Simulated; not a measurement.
# How methods differ on AlH2O (SMILES [O][AlH2])

AlH2O has 4 atoms, charge 0, and is taken as a doublet. SMILES: `[O][AlH2]`. The shape is that of a PBE0-D4/def2-TZVP optimisation.

```xyz
4

O     0.0626   -0.8563    1.4014
Al    0.0113    0.0299   -0.0804
H    -1.1496   -0.3608   -1.0760
H     1.1311    1.1268   -0.2653
```

Quantity: the energy change with the Al2–H3 bond stretched from 1.578 to 3.946 Å, in eV. The values are calculated.

```
           level                    kind  program  value (eV)  less FCI/STO-3G  CPU time (all runs)
      UHF/STO-3G            Hartree–Fock  unnamed        4.49            +0.36               0.41 s
   USVWN5/STO-3G                     LDA  unnamed        4.64            +0.51                2.5 s
    UBLYP/STO-3G                     GGA  unnamed        4.53            +0.40                4.6 s
U-r2SCAN0/STO-3G         hybrid meta-GGA  unnamed        5.00            +0.87                 16 s
   UB3LYP/STO-3G           global hybrid  unnamed        4.94            +0.81                9.8 s
   UHSE06/STO-3G  range-separated hybrid  unnamed        4.88            +0.75                 11 s
  UB2PLYP/STO-3G           double hybrid  unnamed        4.96            +0.83                7.6 s
     UMP2/STO-3G     perturbation theory  unnamed        4.72            +0.59               0.55 s
 UCCSD(T)/STO-3G   coupled cluster or CI  unnamed        4.21            +0.08               0.74 s
      FCI/STO-3G      exact in the basis  unnamed        4.13             0.00                1.8 s
```

FCI/STO-3G is exact within its basis and frozen core, so for wave-function methods in that basis the difference is their error; functionals converge differently with the basis, so for them it is only a difference. The first shape isn't each level's own minimum. The values span 4.13 to 5.00 eV. Spin contamination of the reference (⟨S²⟩ at least 0.1 too high) touches UHF/STO-3G, UBLYP/STO-3G, U-r2SCAN0/STO-3G, UB3LYP/STO-3G, UHSE06/STO-3G, UB2PLYP/STO-3G, UMP2/STO-3G, UCCSD(T)/STO-3G. All rows use very small basis sets, so even the best lies far from the true value. CPU times are rough (shared hosts): they show what a rung costs within a factor of a few.

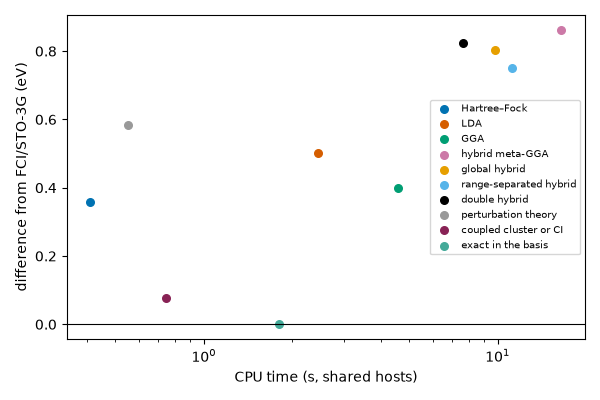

Difference from FCI/STO-3G against processor time, one point a level.

Cost: 20 timed runs behind this (inputs of 4 atoms) took 0.14 to 12 s of wall time each (median 1.5 s), on one thread of Arm Neoverse V1. Launch command of the longest: `dft run run.yaml --threads 1 --pin off --max-ram 2610MiB --events-out events.jsonl --progress --plain --runs-dir runs`. The machines were shared with other jobs. The program was a development build.
